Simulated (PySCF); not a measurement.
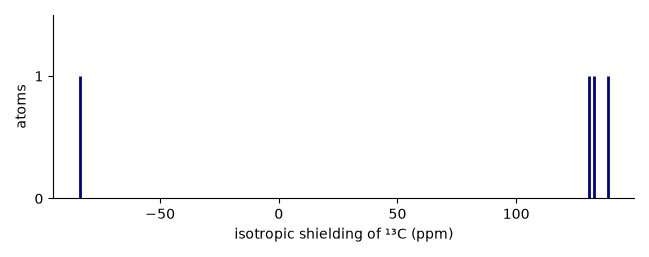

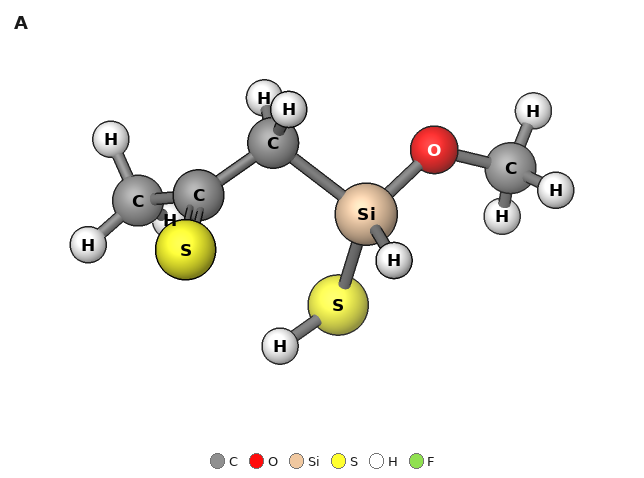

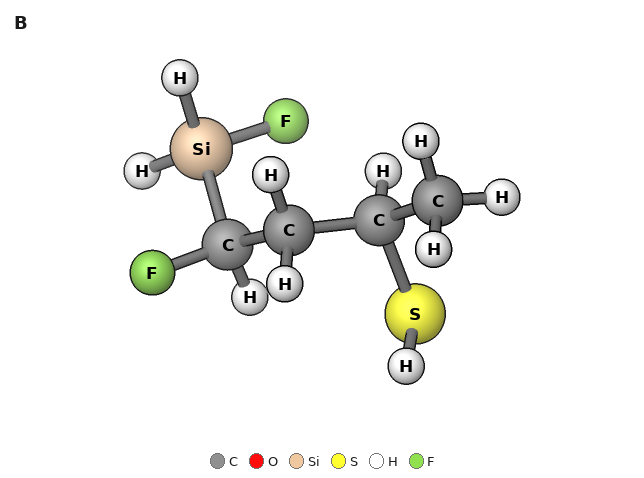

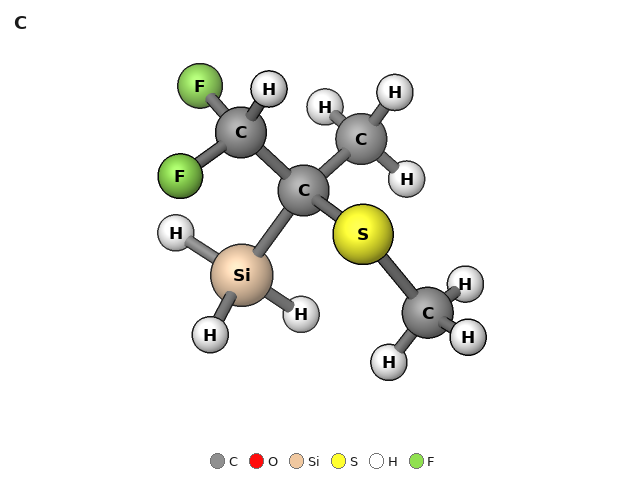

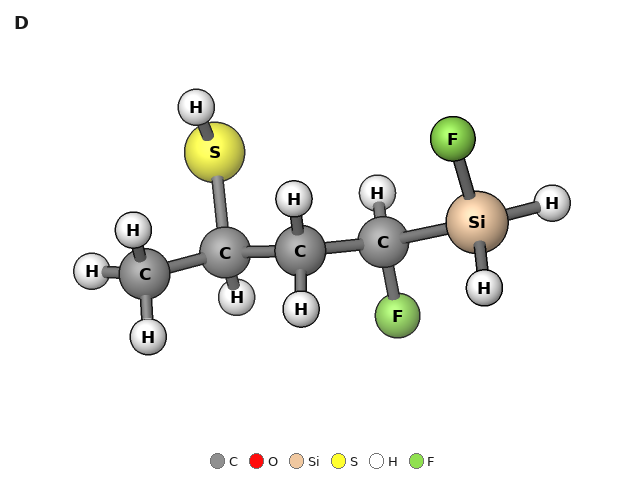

The sticks are computed shieldings of one of the molecules, for one fixed geometry (GFN2-xTB) with near-equal lines merged to their mean. Low shielding means a high chemical shift. Method: GIAO PBE0/pcSseg-1 NMR shielding, non-relativistic, gas phase (PySCF 2.14.0).

**Which molecule gives this pattern?**

A, `CO[Si@H](S)CC(C)=S`. Its 4 C atoms give lines at −83.9, 130.7, 132.7, 138.6 ppm.

The geometry is semi-empirical. Around Si such bond lengths and angles can be off by a tenth of an ångström or more and by several degrees, and values that hang on the shape move with them.

Cost: 4 timed runs behind this (PBE0/pcSseg-1 NMR shielding; inputs of 18 atoms) took 43 to 53 s of wall time each, on one thread of AMD EPYC 7R43 or Intel Xeon Platinum 8488C. The hosts were shared with other jobs, which can slow a run.
